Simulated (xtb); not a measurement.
**Frequency calculation of C$_{2}$H$_{5}$FNSi (part 1 of 2)**

The run: frequency calculation of C$_{2}$H$_{5}$FNSi, multiplicity 2, SMILES C=C[SiH]([NH])F. Method and program: GFN2-xTB (xtb 6.7.1).

The geometry was optimised with GFN2-xTB.

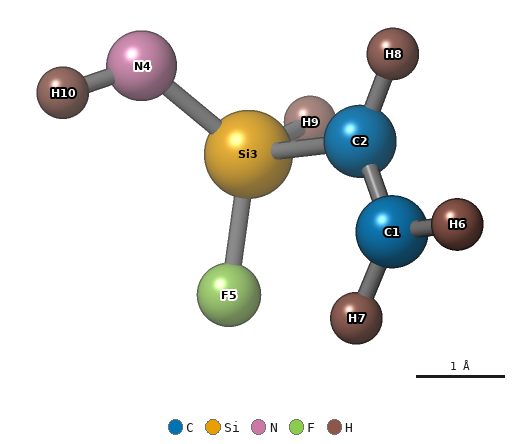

Fig. 1: The structure as given in the input (ball-and-stick view, seen at a tilt; atoms are numbered from 1 in the order of the input).

### The input (struc.tmol)
```
$coord
      0.115575649782      2.409476397943      2.260301417665  c
     -1.136424599566      0.559642391808      1.190527458514  c
     -0.084262887897     -0.937115185202     -1.962442785901  si
      0.404571466021     -3.925830434865     -1.198691075373  n
      2.193707469033      0.890193285527     -2.908987704465  f
     -0.527139102464      3.289673032271      3.990496862850  h
      1.830615491447      3.172302142671      1.469432137248  h
     -2.824157898731     -0.261556992909      1.971948108308  h
     -2.095838553039     -0.465458441757     -3.767414693838  h
      2.123334068152     -4.731326195487     -1.045169725008  h
$end
```

### File .CHRG
```
0
```

### File .UHF
```
1
```

### File input.inp
```
$hess
   step=0.01
$end
```

Machine: 1 thread of Intel Xeon (Sapphire Rapids), 16 GiB of memory available, shared host.

Launched with:
```bash
xtb struc.tmol --hess -I input.inp > out.txt
```

### The program's output
```
* xtb version 6.7.1
   ID    Z sym.   atoms
    1    6 c      1, 2
    2   14 si     3
    3    7 n      4
    4    9 f      5
    5    1 h      6-10

           -------------------------------------------------
          |                Calculation Setup                |
           -------------------------------------------------

          program call               : xtb struc.tmol --hess -I input.inp
          coordinate file            : struc.tmol
          omp threads                :                     1

           -------------------------------------------------
          |                 G F N 2 - x T B                 |
           -------------------------------------------------

      * Hamiltonian:
        H0-scaling (s, p, d)           1.850000    2.230000    2.230000
        zeta-weighting                 0.500000
      * Dispersion:
        s8                             2.700000
        a1                             0.520000
        a2                             5.000000
        s9                             5.000000
      * Repulsion:
        kExp                           1.500000    1.000000
        rExp                           1.000000
      * Coulomb:
        alpha                          2.000000
        third order                    shell-resolved
        anisotropic                    true
        a3                             3.000000
        a5                             4.000000
        cn-shift                       1.200000
        cn-exp                         4.000000
        max-rad                        5.000000

          ...................................................
          :                      SETUP                      :
          :.................................................:
          :  # basis functions                  31          :
          :  # atomic orbitals                  30          :
          :  # shells                           16          :
          :  # electrons                        29          :
          :  max. iterations                   250          :
          :  Hamiltonian                  GFN2-xTB          :
          :  restarted?                      false          :
          :  GBSA solvation                  false          :
          :  PC potential                    false          :
          :  electronic temp.          300.0000000     K    :
          :  accuracy                    1.0000000          :
          :  -> integral cutoff          0.2500000E+02      :
          :  -> integral neglect         0.1000000E-07      :
          :  -> SCF convergence          0.1000000E-05 Eh   :
          :  -> wf. convergence          0.1000000E-03 e    :
          :  Broyden damping             0.4000000          :
          :  net charge                          0          :
          :  unpaired electrons                  1          :
          ...................................................

 iter      E             dE          RMSdq      gap      omega  full diag
   1    -16.3061751 -0.163062E+02  0.634E+00    3.40       0.0  T
   2    -16.3002427  0.593246E-02  0.455E+00    4.27       1.0  T
   3    -16.2759934  0.242493E-01  0.428E+00    2.64       1.0  T
   4    -16.3474533 -0.714599E-01  0.134E+00    3.67       1.0  T
   5    -16.3477253 -0.272050E-03  0.899E-01    4.07       1.0  T
   6    -16.3503474 -0.262212E-02  0.511E-01    3.87       1.0  T
   7    -16.3510082 -0.660719E-03  0.280E-01    3.92       1.0  T
   8    -16.3510047  0.344114E-05  0.184E-01    3.94       1.0  T
   9    -16.3508947  0.110031E-03  0.194E-01    3.88       1.0  T
  10    -16.3510950 -0.200341E-03  0.346E-02    3.91       1.0  T
  11    -16.3511016 -0.657943E-05  0.121E-02    3.91       2.6  T
  12    -16.3511021 -0.523684E-06  0.499E-03    3.91       6.3  T
  13    -16.3511021  0.610178E-07  0.448E-03    3.91       7.1  T
  14    -16.3511022 -0.132059E-06  0.743E-04    3.91      42.5  T
  15    -16.3511022 -0.242496E-08  0.292E-04    3.91     108.3  T

   *** convergence criteria satisfied after 15 iterations ***

         #    Occupation            Energy/Eh            Energy/eV
      -------------------------------------------------------------
         1        2.0000           -0.8342897             -22.7022
       ...           ...                  ...                  ...
         9        2.0000           -0.4963312             -13.5059
        10        2.0000           -0.4736976             -12.8900
        11        2.0000           -0.4520510             -12.3009
        12        2.0000           -0.4345435             -11.8245
        13        2.0000           -0.4204138             -11.4400
        14        1.9951           -0.3904821             -10.6256
        15        1.0049           -0.3803911             -10.3510 (HOMO)
        16                         -0.2365944              -6.4381 (LUMO)
        17                         -0.1413993              -3.8477
        18                         -0.1301054              -3.5403
        19                         -0.0847304              -2.3056
        20                          0.0174126               0.4738
       ...                                ...                  ...
        30                          0.8703539              23.6835
      -------------------------------------------------------------
                  HL-Gap            0.1437967 Eh            3.9129 eV
             Fermi-level           -0.3469647 Eh           -9.4414 eV

 SCC (total)                   0 d,  0 h,  0 min,  0.005 sec
 SCC setup                      ...        0 min,  0.000 sec (  1.463%)
 Dispersion                     ...        0 min,  0.000 sec (  0.646%)
 classical contributions        ...        0 min,  0.000 sec (  0.271%)
 integral evaluation            ...        0 min,  0.001 sec ( 14.451%)
 iterations                     ...        0 min,  0.003 sec ( 55.065%)
 molecular gradient             ...        0 min,  0.001 sec ( 26.512%)
 printout                       ...        0 min,  0.000 sec (  1.438%)

         :::::::::::::::::::::::::::::::::::::::::::::::::::::
         ::                     SUMMARY                     ::
         :::::::::::::::::::::::::::::::::::::::::::::::::::::
         :: total energy             -16.163928975736 Eh    ::
         :: gradient norm              0.000049308353 Eh/a0 ::
         :: HOMO-LUMO gap              3.912907327402 eV    ::
         ::.................................................::
         :: SCC energy               -16.351096399892 Eh    ::
         :: -> isotropic ES            0.037861798754 Eh    ::
         :: -> anisotropic ES          0.002472598068 Eh    ::
         :: -> anisotropic XC          0.008355972753 Eh    ::
         :: -> dispersion             -0.005496508919 Eh    ::
         :: repulsion energy           0.187167424156 Eh    ::
         :: add. restraining           0.000000000000 Eh    ::
         :: total charge               0.000000000000 e     ::
         :::::::::::::::::::::::::::::::::::::::::::::::::::::

           -------------------------------------------------
          |                Numerical Hessian                |
           -------------------------------------------------
step length          :   0.01000
SCC accuracy         :   0.30000
Hessian scale factor :   1.00000
frozen atoms in %    :   0.00000    0
RMS gradient         :   0.00005
estimated CPU  time      0.00 min

writing file <hessian>.

 projected vibrational frequencies (cm⁻¹)
eigval :       -0.00    -0.00    -0.00     0.00     0.00     0.00
eigval :       54.91   149.97   173.46   215.81   331.81   348.00
eigval :      443.86   559.70   603.88   632.60   728.90   774.15
eigval :      858.97   951.51   991.86  1089.02  1187.09  1385.24
eigval :     1671.40  2325.69  3033.23  3099.13  3106.55  3458.61
           -------------------------------------------------
          |                Property Printout                |
           -------------------------------------------------

    * Orbital Energies and Occupations

         #    Occupation            Energy/Eh            Energy/eV
      -------------------------------------------------------------
         1        2.0000           -0.8342909             -22.7022
       ...           ...                  ...                  ...
         3        2.0000           -0.6250983             -17.0098
         4        2.0000           -0.5613575             -15.2753
         5        2.0000           -0.5498269             -14.9616
         6        2.0000           -0.5157417             -14.0340
         7        2.0000           -0.5008344             -13.6284
         8        2.0000           -0.4986077             -13.5678
         9        2.0000           -0.4963320             -13.5059
        10        2.0000           -0.4736977             -12.8900
        11        2.0000           -0.4520514             -12.3009
        12        2.0000           -0.4345436             -11.8245
        13        2.0000           -0.4204142             -11.4401
        14        1.9951           -0.3904823             -10.6256
        15        1.0049           -0.3803909             -10.3510 (HOMO)
        16                         -0.2365946              -6.4381 (LUMO)
        17                         -0.1414017              -3.8477
        18                         -0.1301076              -3.5404
        19                         -0.0847325              -2.3057
        20                          0.0174109               0.4738
        21                          0.0547368               1.4895
        22                          0.1257790               3.4226
        23                          0.1385668               3.7706
        24                          0.1714788               4.6662
        25                          0.2581375               7.0243
        26                          0.4118228              11.2063
       ...                                ...                  ...
        30                          0.8703520              23.6835
      -------------------------------------------------------------
                  HL-Gap            0.1437963 Eh            3.9129 eV
             Fermi-level           -0.3469647 Eh           -9.4414 eV

     #   Z          covCN         q      C6AA      α(0)
     1   6 c        2.849    -0.076    29.901     8.962
     2   6 c        2.776    -0.092    30.277     9.012
     3  14 si       3.335     0.539   113.403    21.360
     4   7 n        1.682    -0.381    30.609     8.173
     5   9 f        0.705    -0.295    12.272     4.136
     6   1 h        0.925     0.061     2.183     2.310
     7   1 h        0.926     0.065     2.136     2.286
     8   1 h        0.926     0.048     2.347     2.396
     9   1 h        0.921    -0.043     3.922     3.097
    10   1 h        0.861     0.172     1.259     1.757
```

Time and hardware: the xtb run behind this (10 atoms in its input) took 0.26 s on one thread of Intel Xeon Platinum 8488C (Sapphire Rapids). The machine was shared with other jobs.
